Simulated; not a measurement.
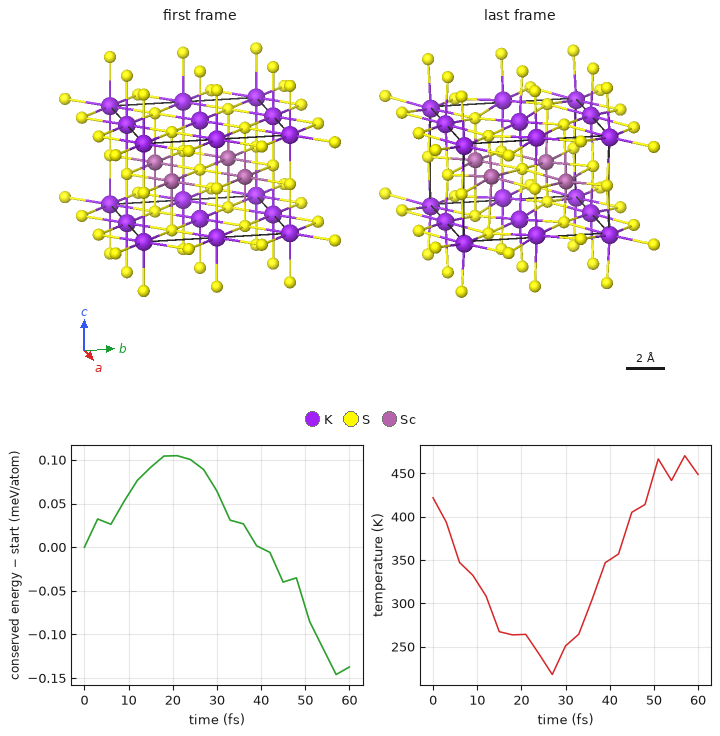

First-principles dynamics of a 16-atom cell of KScS2, 60 fs long. Style: ball-and-stick. Shown: the simulation cell, slightly off an axis. Bonds to atoms that aren't drawn are left out.

Theory: DFT, PBEsol, plane waves, PAW. Settings: plane-wave cutoff 420 eV; k-point mesh 2 × 2 × 2; Fermi-Dirac smearing 0.039 eV; Langevin thermostat and barostat (NPT); set temperature 450 K; time step 3 fs.

Question: Check the integration.

Answer: The conserved quantity stays between −0.15 and 0.1 meV per atom of its start. A straight-line fit has a slope that amounts to −0.19 meV per atom over 60 fs (0.4 % of the mean kinetic energy), and the ripple about it is 0.5 % of the kinetic energy's fluctuation. With a drift under 2 % and a ripple under 7 %, the integration is accurate. Over the second half the temperature averages 379 K (spread ±76 K). The potential energy still changes at the end, so equilibrium isn't shown. The potential energy in the second half lies on average 8.8 meV per atom below the first frame. The mean pressure there is 1.4 GPa. The volume ends −1.9 % from the start.

The PBEsol dynamics run behind this (16 atoms in its input) took 2 min of wall time on 4 threads of Arm Neoverse N1, with a peak memory of 1.2 GiB. Command: `dft run input.yaml --threads 4 --pin off --max-ram 3686MiB --backend cpu --events-out ev --progress --plain --runs-dir out`. The host was shared, and the program was a development build.
